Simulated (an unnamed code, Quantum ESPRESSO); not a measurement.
System: CdAg in the L10 ordering, space group P4/mmm.

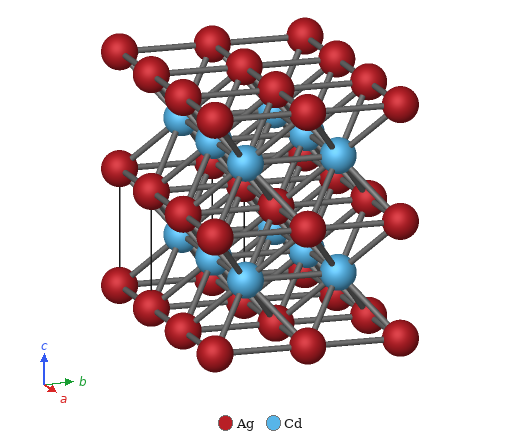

The structure (silver red, cadmium blue). 3×2×2 cells are drawn. Some periodic images of atoms are drawn too.

```cif
data_structure
_symmetry_space_group_name_H-M 'P 1'
_symmetry_Int_Tables_number 1
_cell_length_a 3.1618
_cell_length_b 3.1618
_cell_length_c 3.8875
_cell_angle_alpha 90.000
_cell_angle_beta 90.000
_cell_angle_gamma 90.000
_cell_volume 38.86
loop_
_atom_site_label
_atom_site_type_symbol
_atom_site_fract_x
_atom_site_fract_y
_atom_site_fract_z
_atom_site_occupancy
Ag1 Ag 0.00000 0.00000 0.00000 1
Cd2 Cd 0.50000 0.50000 0.50000 1
```

Method: DFT PBE, scalar-relativistic, plane waves, PAW (unnamed code). Settings: cutoff 420 eV, 6×6×4 k-mesh, Gaussian occupations, smearing width 0.2 eV, 8×8×8 scattering mesh, electron occupations off, 2×2×2 q-mesh. The resistivity is not converged: the component that moves most changes by 103 % between the two finest meshes at 300 K. The structure is a hand-built model.

The structure was built from a prototype and need not be the compound's stable phase.

**Question.** Predict the Eliashberg function α²F against phonon energy.

λ = 2∫α²F(ω)/ω dω weights soft modes most: the lower half of the spectrum holds 28 % of the area but 43 % of λ. The coupling constant from the curve is λ = 0.28; modes below 9.78 meV give half. Distinct peaks of the Eliashberg function α²F (α²F) stand at 7.92, 10.06, 11.77 and 15.91 meV; the one at 15.9 meV is strongest.

The Eliashberg function α²F has structure finer than the step of the table below, so its rows give means over 1 meV, whole bins alone (the curve runs from 0.071 to 18.2 meV). Peaks (meV: height): α²F 7.9: 0.130, 10.1: 0.169, 11.8: 0.116, 15.9: 0.229; α²F tr 7.3: 0.156, 10.1: 0.174, 11.6: 0.0992, 15.9: 0.186.

Eliashberg function α²F against phonon energy; means over each step:

```
phonon energy (meV)      α²F   α²F tr
                  1   3.6e-5   7.2e-6
                  2   6.5e-4   2.7e-4
                  3  0.00401  0.00220
                  4   0.0174   0.0200
                  5   0.0502   0.0612
                  6   0.0694   0.0875
                  7    0.106    0.132
                  8    0.116    0.137
                  9   0.0964    0.103
                 10    0.149    0.152
                 11   0.0981   0.0919
                 12    0.110   0.0904
                 13    0.102   0.0786
                 14   0.0813   0.0671
                 15    0.130    0.102
                 16    0.205    0.163
                 17   0.0568   0.0430
```

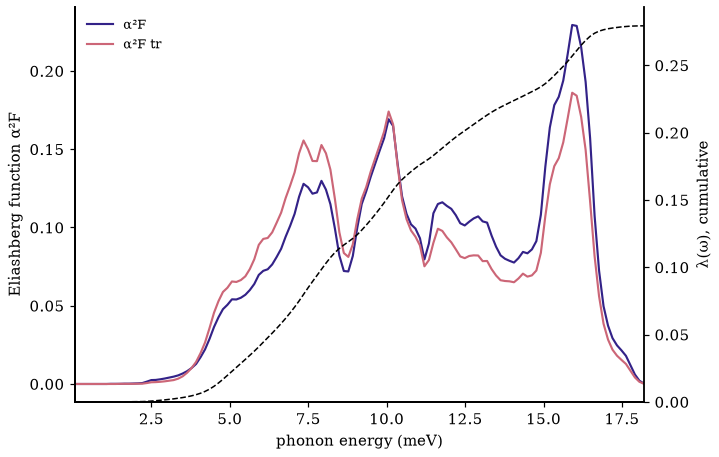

Eliashberg function α²F against phonon energy. The dashed line is the running λ.

Run time: 57 s on 4 threads of Arm Neoverse V1, shared host (unnamed code, DFPT phonons and electron-phonon coupling, PBE, CdAg, 2 atoms, k-mesh 6×6×4, cutoff 420 eV, q-mesh 2×2×2, dense mesh 8×8×8).

[Logs are printed without paths, hosts, clocks, repeated set-up lines and the standing remarks that a program may print on its own settings, such as how far it seeks lower states.]

[Hosts, paths, dates, database ids (printed as entryN), source tags and the programs' standing remarks are cut or masked in the printed files.]

[This study's Quantum ESPRESSO runs used version 7.5.]
